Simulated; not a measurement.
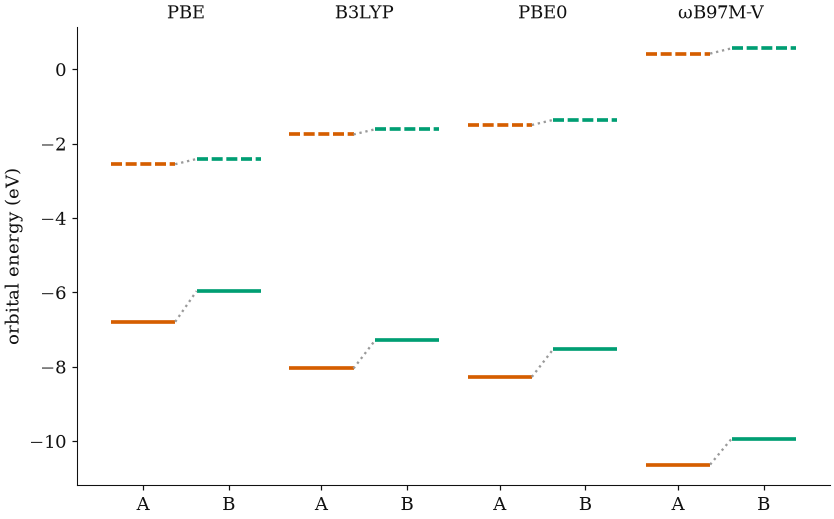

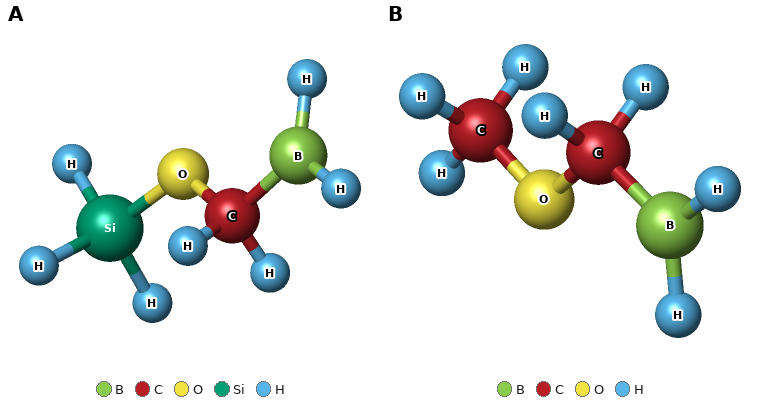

One change: A, CH₇BOSi (SMILES BCO[SiH3]), becomes B, C₂H₇BO (SMILES BCOC). SiH₃ on O is replaced by CH₃. HOMO (solid) and LUMO (dashed) computed in def2-TZVPP at PBE0-D4/def2-TZVP geometries, both minima by their frequencies, gas phase. Empty levels above zero depend strongly on the basis.

> What does the change do to HOMO and LUMO?

PBE: the HOMO rises by 0.83 eV, the LUMO rises by 0.14 eV, and the separation goes from 4.24 to 3.55 eV. B3LYP: the HOMO rises by 0.75 eV, the LUMO rises by 0.14 eV, and the separation goes from 6.30 to 5.68 eV. PBE0: the HOMO rises by 0.75 eV, the LUMO rises by 0.14 eV, and the separation goes from 6.78 to 6.17 eV. ωB97M-V: the HOMO rises by 0.69 eV, the LUMO rises by 0.14 eV, and the separation goes from 11.06 to 10.50 eV.

> Do the functionals agree on the effect?

They agree on the direction for both levels; the HOMO shift lies between 0.69 and 0.83 eV and the LUMO shift between 0.14 and 0.14 eV, while the separations themselves differ by up to 7.0 eV between functionals.

Known limits of this run: one conformer of each flexible molecule.
